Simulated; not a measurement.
# Simulated scanning tunnelling microscopy of Ag(331)

Constant-current images of Ag(331), simulated with PBE-D3(BJ), 22 × 10 k-points in the plane, at a sample bias of −1 V and +1 V. Heights count from the topmost atom.

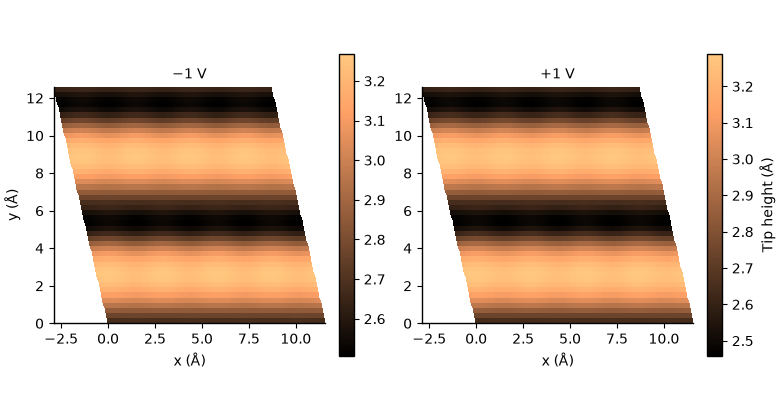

At −1 V, where electrons tunnel out of filled states of the sample, the tip stands highest along rows of Ag atoms, the edges of this face's steps, and its height varies by 0.76 Å. At +1 V, where electrons tunnel into empty states of the sample, the tip stands highest along rows of Ag atoms, the edges of this face's steps, and its height varies by 0.83 Å. Both polarities show the maximum at the same kind of site. The images rest on the density of states at the tip's centre (Tersoff–Hamann), without a real tip's shape or forces.

Measured cost: 4.7 min on 4 threads of Arm Neoverse V1, shared host (SCF and DOS, PBE-D3(BJ), Ag, 10 atoms, k-mesh 22×10×1, cutoff 420 eV).
